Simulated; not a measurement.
# The band structure of 1T-VSeTe monolayer by spin

1T-VSeTe monolayer; a = 3.429 Å in the plane. A PBE calculation by the program (a plane-wave cutoff of 420 eV and 18 × 18 × 1 k-points). The cell of 3 atoms carries a moment of 0.85 μB. Zero is the Fermi level, the same for both spins.

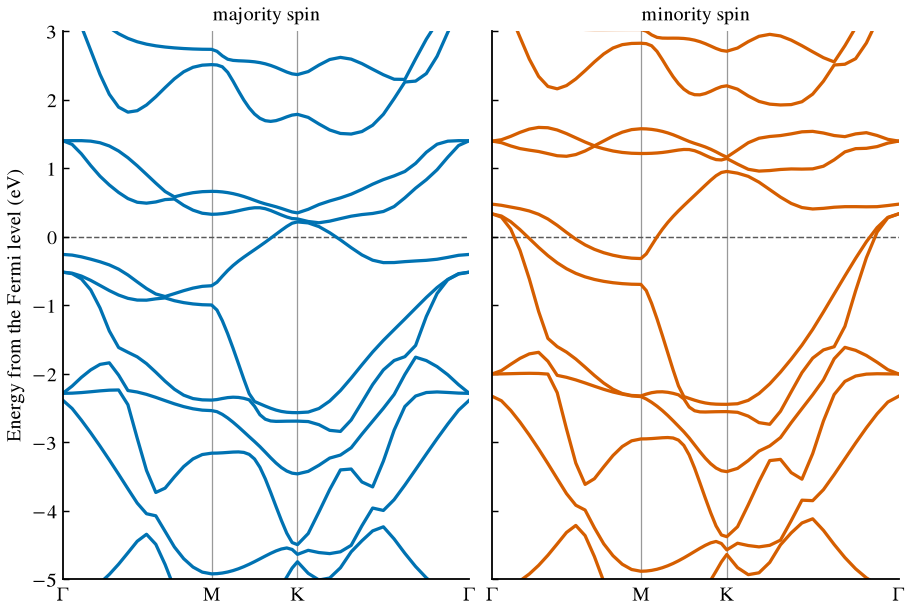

One majority band crosses the Fermi level. Three minority bands cross the Fermi level. The bands are those of this one magnetic state; whether another order of the moments lies lower isn't tested here. Spin–orbit coupling is left out.

Cost of the run (SCF, bands and DOS, PBE-D3(BJ), spin-polarised, VTeSe, 3 atoms, k-mesh 18×18×1, cutoff 420 eV): 45 s of wall time on 2 threads of Arm Neoverse V1, shared host.
